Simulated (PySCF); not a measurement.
**C$_{4}$H$_{11}$NOSi (SMILES [H]/N=C/C(C)(C)[SiH2]O): density, localisation and related maps**

The calculation's input:

```
{"job": {"kind": "nmr", "xc": "PBE0", "basis": "pcSseg-1"}, "charge": 0, "multiplicity": 1}
C     -0.790877    -1.120278     1.231168
C     -0.225637    -0.223691     0.136478
C     -0.739840    -0.680717    -1.232258
C     -0.585110     1.193346     0.364548
N     -0.304854     2.084008    -0.491651
Si     1.714297    -0.249797     0.093880
O      2.154071     0.951613    -0.887464
H     -0.437635    -0.808759     2.212004
H     -0.477628    -2.149241     1.071147
H     -1.881154    -1.094322     1.233189
H     -0.376836    -0.023238    -2.016833
H     -1.830100    -0.661387    -1.249878
H     -0.412112    -1.696112    -1.443068
H     -1.060897     1.417792     1.329360
H     -0.574925     3.031238    -0.240159
H      2.151944    -1.516025    -0.481022
H      2.222079    -0.037144     1.450129
H      1.446457     1.589030    -1.091226
```

Run with:

```sh
OMP_NUM_THREADS=1 python probes_run.py task.json out
```

Geometry: GFN2-xTB.

The calculation used PBE0/pcSseg-1, SCF density, gas phase, non-relativistic in PySCF 2.14.0.

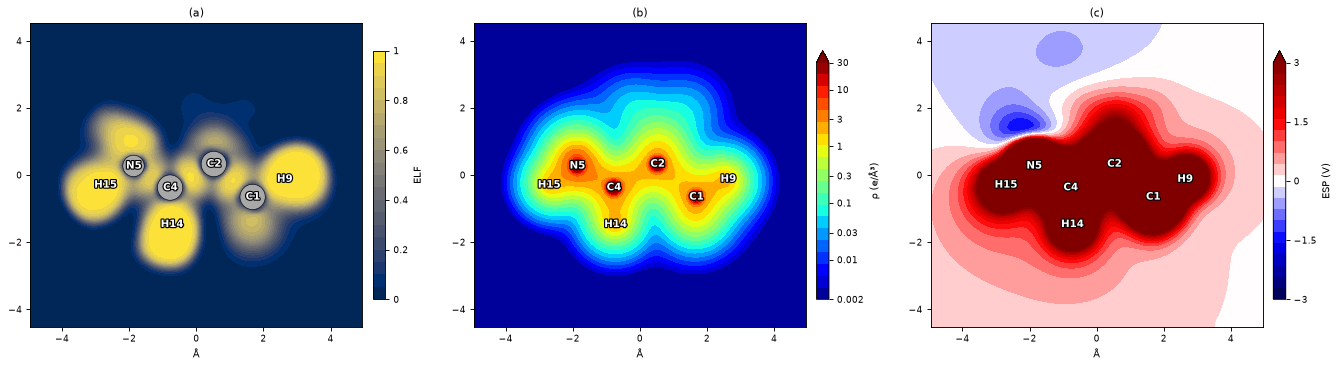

Figure 1. (a) ELF; (b) electron density; (c) electrostatic potential on the plane of atoms C2, C4 and N5. Grey discs cover the atomic cores in the ELF map.

Question: Read the bonding off the picture.

Answer:
- The section cuts through C, N and H sites.
- C–N (1.27 Å): ρ at the midpoint is about 2.8 e/Å³; the ELF peaks at about 0.90 between the atoms; a short, multiple covalent bond.
- C–C (1.48 Å): the density is about 1.8 e/Å³ at the midpoint; the ELF peaks at about 0.95 between the atoms; a covalent bond.
- C–C (1.52 Å): ρ is about 1.6 e/Å³ halfway; the ELF peaks at about 0.95 between the atoms: a covalent bond.
- N–H (1.02 Å): ρ at the midpoint is about 2.8 e/Å³; the ELF climbs to about 1 towards the hydrogen, as it does in any bond to H (an ordinary covalent bond to hydrogen).
- The ELF also peaks beside N5, away from the bonds: lone-pair regions.
- In this plane, outside the dense part of the molecule, the potential is most negative (−1.5 V) near N5.

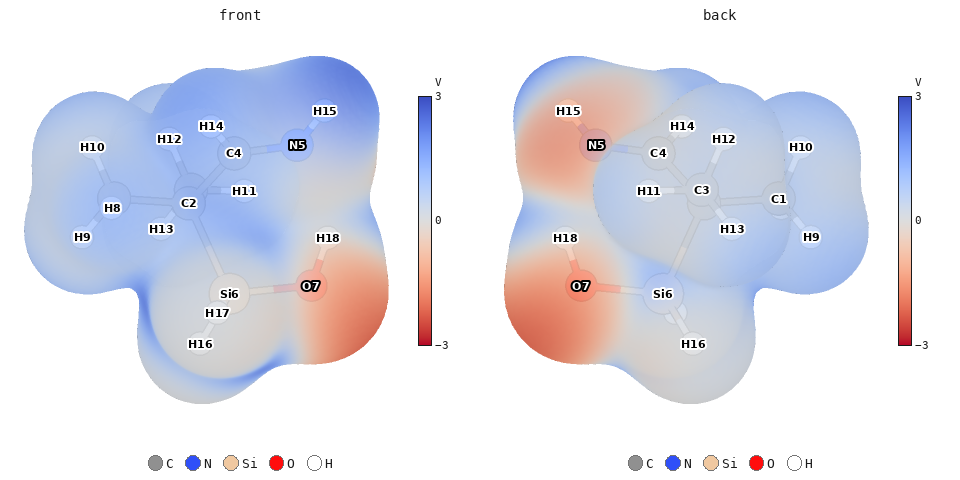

Figure 2. The molecular electrostatic potential painted on the density surface at 0.004 e/bohr³, seen from the front and from behind; red is negative and blue positive.

Question: Which sites attract a positive test charge, and which a negative one?

Answer: A positive charge is drawn to the negative regions and a negative charge to the positive ones. The most negative region (about −2.1 V) lies over O7, the most positive (about +2.2 V) over H15. O7 is a likely acceptor of a hydrogen bond.

Timing: the PBE0/pcSseg-1 NMR shielding run behind this (18 atoms in its input) took 49 s on one thread of Arm Neoverse V1, with a peak memory of 0.82 GiB. The host was shared, so the time is rough.
